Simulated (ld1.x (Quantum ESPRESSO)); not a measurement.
# Ytterbium: generating and testing a PAW potential, part 2 of 2

Aim: build the potential from the settings below, then test how well it stands in for the atom: other configurations, scattering, ghost states and the plane-wave cutoff that it needs.

ld1.x (Quantum ESPRESSO) 7.5; PBE, scalar-relativistic. The steps go on from the part before.

### 3 Configuration tests

Contents of Yb.test.in:

```
 &input
   title='Yb', zed=70., rel=1, dft='PBE', iswitch=2,
   config='[Xe] 4f14 5d0 6s2 6p0'
 /
 &test
   file_pseudo='Yb.UPF', nconf=8,
   configts(1)='4f14 5s2 5p6 5d0 6s2 6p0',
   configts(2)='4f14 5s2 5p6 5d0 6s1 6p0',
   configts(3)='4f14 5s2 5p6 5d0 6s0 6p0',
   configts(4)='4f13 5s2 5p6 5d0 6s0 6p0',
   configts(5)='4f14 5s2 5p6 5d0.5 6s1.5 6p0',
   configts(6)='4f12 5s2 5p6 5d0 6s0 6p0',
   configts(7)='4f13 5s2 5p6 5d1 6s2 6p0',
   configts(8)='4f14 5s2 5p5 5d0 6s2 6p0'
 /
```

Run with:

```
ld1.x < Yb.test.in > Yb.test.out
```

Yb.test.out, the pseudopotential blocks:

```text
     ---------------------- Testing the pseudopotential ----------------------

     Yb
     scalar relativistic calculation

     atomic number is 70.00   valence charge is 24.00
     dft =SLA  PW   PBX  PBC   lsd =0 sic =0 latt =0  beta=0.20 tr2=1.0E-14
     mesh =1269 r(mesh) =  99.63413 xmin = -7.00 dx = 0.01250

     n l     nl             e AE (Ry)        e PS (Ry)    De AE-PS (Ry)
     4 3     4F   1(14.00)       -0.22136       -0.22183        0.00047
     1 0     5S   1( 2.00)       -4.03678       -4.03705        0.00027
     2 1     5P   1( 6.00)       -2.01541       -2.01574        0.00032
     3 2     5D   1( 0.00)       -0.04894       -0.04907        0.00013
     2 0     6S   1( 2.00)       -0.28800       -0.28810        0.00010
     3 1     6P   1( 0.00)       -0.08127       -0.08133        0.00007

     eps = 8.3E-16  iter = 15

     Etot =  -28119.618122 Ry,  -14059.809061 Ha, -382586.894904 eV
     Etotps = -1011.418023 Ry,    -505.709012 Ha,  -13761.043246 eV

     Ekin =     892.289199 Ry,     446.144599 Ha,   12140.213016 eV
     Encl =   -1797.772564 Ry,    -898.886282 Ha,  -24459.941812 eV
     Ehrt =     479.623839 Ry,     239.811920 Ha,    6525.614768 eV
     Ecxc =    -585.558497 Ry,    -292.779249 Ha,   -7966.929219 eV
     (Ecc =     -35.891385 Ry,     -17.945692 Ha,    -488.327165 eV)

     ---------------------- End of pseudopotential test ----------------------

     ---------------------- Testing the pseudopotential ----------------------

     Yb
     scalar relativistic calculation

     atomic number is 70.00   valence charge is 24.00
     dft =SLA  PW   PBX  PBC   lsd =0 sic =0 latt =0  beta=0.20 tr2=1.0E-14
     mesh =1269 r(mesh) =  99.63413 xmin = -7.00 dx = 0.01250

     n l     nl             e AE (Ry)        e PS (Ry)    De AE-PS (Ry)
     4 3     4F   1(14.00)       -0.71593       -0.71020       -0.00573  !
     1 0     5S   1( 2.00)       -4.53711       -4.53849        0.00138
     2 1     5P   1( 6.00)       -2.51482       -2.51227       -0.00255
     3 2     5D   1( 0.00)       -0.47471       -0.47429       -0.00041
     2 0     6S   1( 1.00)       -0.68165       -0.68204        0.00038
     3 1     6P   1( 0.00)       -0.40642       -0.40748        0.00106

     eps = 7.9E-15  iter = 22

     Etot =  -28119.138079 Ry,  -14059.569039 Ha, -382580.363581 eV
     Etotps = -1010.937546 Ry,    -505.468773 Ha,  -13754.506012 eV
     dEtot_ae =       0.480043 Ry
     dEtot_ps =       0.480478 Ry,   Delta E=      -0.000434 Ry

     Ekin =     892.456294 Ry,     446.228147 Ha,   12142.486458 eV
     Encl =   -1786.234617 Ry,    -893.117309 Ha,  -24302.960045 eV
     Ehrt =     468.125298 Ry,     234.062649 Ha,    6369.169145 eV
     Ecxc =    -585.284520 Ry,    -292.642260 Ha,   -7963.201570 eV
     (Ecc =     -35.891385 Ry,     -17.945692 Ha,    -488.327165 eV)

     ---------------------- End of pseudopotential test ----------------------

     ---------------------- Testing the pseudopotential ----------------------

     Yb
     scalar relativistic calculation

     atomic number is 70.00   valence charge is 24.00
     dft =SLA  PW   PBX  PBC   lsd =0 sic =0 latt =0  beta=0.20 tr2=1.0E-14
     mesh =1269 r(mesh) =  99.63413 xmin = -7.00 dx = 0.01250

     n l     nl             e AE (Ry)        e PS (Ry)    De AE-PS (Ry)
     4 3     4F   1(14.00)       -1.29606       -1.28114       -0.01493  !
     1 0     5S   1( 2.00)       -5.12455       -5.12699        0.00243
     2 1     5P   1( 6.00)       -3.09810       -3.09171       -0.00640  !
     3 2     5D   1( 0.00)       -0.98342       -0.98210       -0.00132
     2 0     6S   1( 0.00)       -1.12126       -1.12261        0.00135
     3 1     6P   1( 0.00)       -0.76823       -0.77358        0.00536  !

     eps = 7.4E-15  iter = 30

     Etot =  -28118.238053 Ry,  -14059.119027 Ha, -382568.118113 eV
     Etotps = -1010.036427 Ry,    -505.018214 Ha,  -13742.245675 eV
     dEtot_ae =       1.380069 Ry
     dEtot_ps =       1.381596 Ry,   Delta E=      -0.001527 Ry

     Ekin =     892.560487 Ry,     446.280243 Ha,   12143.904074 eV
     Encl =   -1772.761227 Ry,    -886.380613 Ha,  -24119.645233 eV
     Ehrt =     455.171843 Ry,     227.585922 Ha,    6192.928417 eV
     Ecxc =    -585.007530 Ry,    -292.503765 Ha,   -7959.432933 eV
     (Ecc =     -35.891385 Ry,     -17.945692 Ha,    -488.327165 eV)

     ---------------------- End of pseudopotential test ----------------------
```

5 tests gave no usable energy difference (4f13 5s2 5p6 5d0 6s0 6p0; 4f14 5s2 5p6 5d0.5 6s1.5 6p0; 4f12 5s2 5p6 5d0 6s0 6p0; 4f13 5s2 5p6 5d1 6s2 6p0; others); the test run stopped with "negative rho".

Excitation and ionisation energies from 4f14 5s2 5p6 5d0 6s2 6p0, with the error of the potential.

```csv
valence configuration,charge,ΔE all-electron (eV),error AE − PS (meV)
4f14 5s2 5p6 5d0 6s1 6p0,+1,6.531,-5.9
4f14 5s2 5p6 5d0 6s0 6p0,+2,18.777,-21
```

### 4 Does it scatter like the atom?

Taken from the files of the generation run. The phase is arctan(r·u′/u) with u = r·R, unwrapped, with energies in Ry. A pole is an energy at which the radial function vanishes at the test radius. The pseudo phase is shifted by a multiple of π to meet the all-electron one at the reference energy. Levels narrower than the energy grid can be missing from the poles. Left out: p, where the overlap operator is not positive , so their phases aren't trusted. The last column is the largest difference on the grid between −1 and +1 Ry.

| channel | radius (bohr) | reference (Ry) | poles AE | poles PS | window around the reference with phases within 0.05 rad (Ry) | largest difference near zero (rad) |
| --- | --- | --- | --- | --- | --- | --- |
| s | 2.61 | -0.29 | -3.96, 3.46 | -3.96, 3.37 | the whole range | 0.002 |
| d | 2.61 | -0.05 | 1.14 | 1.14 | the whole range | 0.001 |
| f | 2.61 | -0.22 | -0.18, 4.57 | -0.18, 4.58 | the whole range | 0.005 |

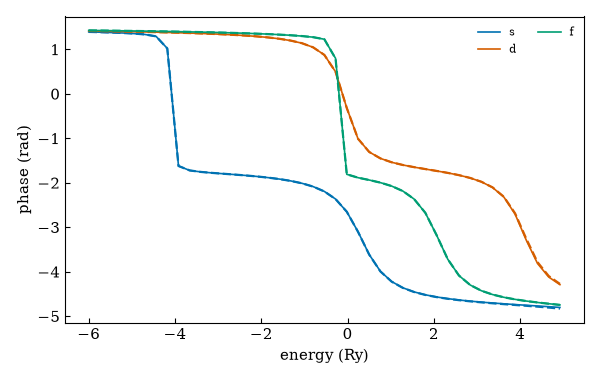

All-electron (solid) and pseudo (dashed) phases against energy.

### 5 Cutoff and ghost test in a Bessel basis

This step uses the generator's waves and projectors in a separate script. Basis: spherical Bessel functions vanishing at 20 bohr, q² up to the cutoff; potential fixed at the reference.

No cutoffs are read. The overlap operator is not positive in p (lowest eigenvalue -0.305), so the test is not defined there. The ghost test is not conclusive.

### 6 Outcome

This closing draws on all 2 parts.

```
                                                quantity                                                     value
                                                 cutoffs                                            not determined
                                            bound ghosts                                            not determined
                            largest test error (AE − PS)  -21 meV, for 4f14 5s2 5p6 5d0 6s0 6p0 (5 tests unsolved)
largest phase difference near zero energy, channels read                                                 0.005 rad
         lowest eigenvalue of the overlap (Bessel basis)                                                -0.305 (p)
```

In words: The overlap operator is not positive definite in p, so a plane-wave run would break down once the basis is large enough. By total energies transferability is good where solved: the largest error is 21 meV on 18.8 eV, for 4f14 5s2 5p6 5d0 6s0 6p0. The test run broke off, so later configurations gave nothing; the verdict rests on few tests. No cutoffs are read. Ghosts could not be judged. Near zero energy the phases of the channels with partial waves that could be evaluated agree within 0.005 rad. All of this concerns the isolated atom, not yet a solid.

Cost: the run behind this took 2.1 s (wall time) on one thread of Arm Neoverse V2. The machine was shared with other jobs, which can slow a run.
